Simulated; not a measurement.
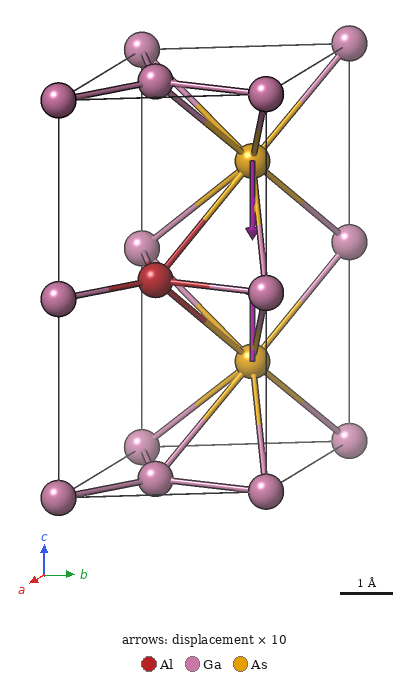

This is a relaxation of a crystal of AlGa3As2 (a generated structure, set up in P-6m2) (coarse preliminary run). The starting structure is drawn; purple arrows show the displacements (the part carried along by the change of the cell is left out), 10 times their true length.

A ball-and-stick model of the cell of the calculation, seen slightly off an axis.

Theory: DFT PBE, scalar-relativistic, plane waves, PAW. Settings: plane-wave cutoff 420 eV; k-point mesh 6 × 6 × 2; occupations gaussian; smearing width 0.1 eV; no spin polarisation; cell and atoms relaxed; force threshold 0.04 eV/Å; at most 70 steps.

Atoms of which element are displaced furthest, and by how much?

Arsenic: up to 0.16 Å, against 0.00 Å for aluminium.

What did the optimiser do to the structure, and how much energy did it gain?

The largest moves relative to the cell, 0.16 Å, are those of As atoms. Al and Ga stay in place. The drawn cell changes as follows: a = b 4.077 → 4.280 Å (+5.0 %), c 8.048 → 7.733 Å (−3.9 %); the volume changes by +5.9 %. Near-neighbour distances that change, for instance: As–Ga 3.086 → 3.230 Å, Al–Ga 2.354 → 2.471 Å, Ga–Ga 2.354 → 2.471 Å, Al–As 3.107 → 3.050 Å. The space group stays P-6m2 (No. 187). The energy falls by 0.536 eV per cell of the calculation in 3 accepted moves (4 points after the start). The largest force component goes from 0.56 to 0.019 eV/Å. The pressure goes from 5.88 to 0.12 GPa. At 1 point the geometry stayed and the basis and grid were re-selected for the new cell (energy shift of 2.4 meV per cell of the calculation at most each time). The run took 36 s on 1 thread of AMD EPYC 7R43 64-Core Processor (Zen 3), on a shared host, peak memory 0.44 GiB.

Limits of the set-up: the k-point mesh may be coarse for a cell with partly filled bands.
